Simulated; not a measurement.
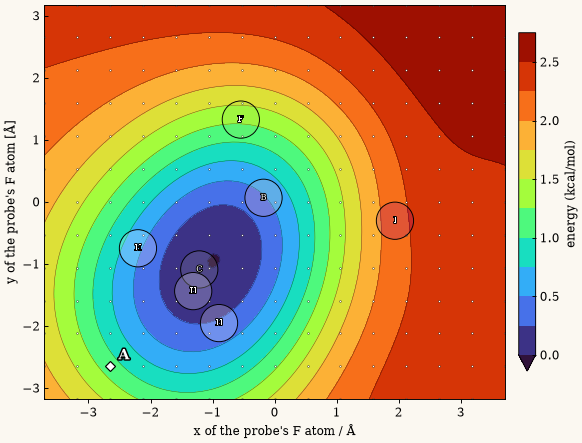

CH₃BFI (SMILES CB(F)I) with the probe HF. 
- The probe is moved over a plane parallel to the molecule's main plane, 3.74 Å above it.
- First axis: x of the probe's F atom. Second axis: y of the probe's F atom.
- Nothing is relaxed (molecule and probe rigid, the probe upright with F nearest the plane).
- Grid: 15 × 13 points.
- All energies are given in kcal/mol relative to the lowest grid point.
- Level of theory: RKS r2SCAN0-D4/def2-SVP.

Drawn: filled contours, dots at the grid points, labelled circles for the molecule's atoms, projected on the plane, the point A. Between grid points the surface is interpolated.

Question: Which way does the force act at A, and how strong is it?

Answer: A, at x of the probe's F atom = −2.65 Å, y of the probe's F atom = −2.65 Å, is not a stationary point. The computed force is 0.036 eV/Å in the plane, pointing up and right in the picture (components 0.027 and 0.024 eV/Å).

The run behind this (9 atoms in its input) took 30 min (wall time) on one thread of Arm Neoverse V2. The command was `dft run input.yaml --threads 1 --pin off --max-ram 2560MiB --backend cpu --events-out ev --progress --plain --runs-dir out`. The host was shared, and the program was a development build.
